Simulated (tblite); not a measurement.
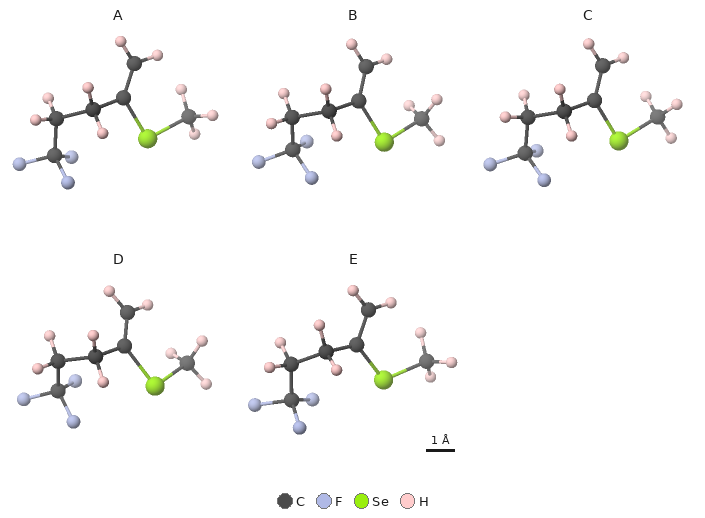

5 geometries from one relaxation of C6H9F3Se, in shuffled order. Style: ball-and-stick. Shown at a tilt.

Theory: GFN2-xTB geometry optimisation, gas phase (tblite 0.8.0). 

### Order the frames from highest to lowest energy.

E, A, C, B, D. They are steps 0, 22, 50, 82, 132, at +103.0 kJ/mol, +14.8 kJ/mol, +6.40 kJ/mol, +2.11 kJ/mol relative to the last. After 132 geometry steps the energy has fallen by 103.0 kJ/mol. The largest move after the best rigid fit is that of an H atom, 0.99 Å. By element the largest moves are H 0.99 Å, F 0.72 Å, Se 0.69 Å, C 0.39 Å. Among the contacts that change: C–F 1.424 → 1.346 Å, C–C 1.453 → 1.507 Å, C–H 1.141 → 1.092 Å, C–C 1.486 → 1.533 Å. Among the angles between lasting bonds that change: C–C–Se 127.0° → 112.7°, C–Se–C 114.6° → 101.3°, C–C–Se 115.7° → 124.6°. Among other motions, groups turn about C–C by about 40°, C–Se by about 30°. Cost: 0.91 s on 1 thread of Arm Neoverse V2 (shared host).
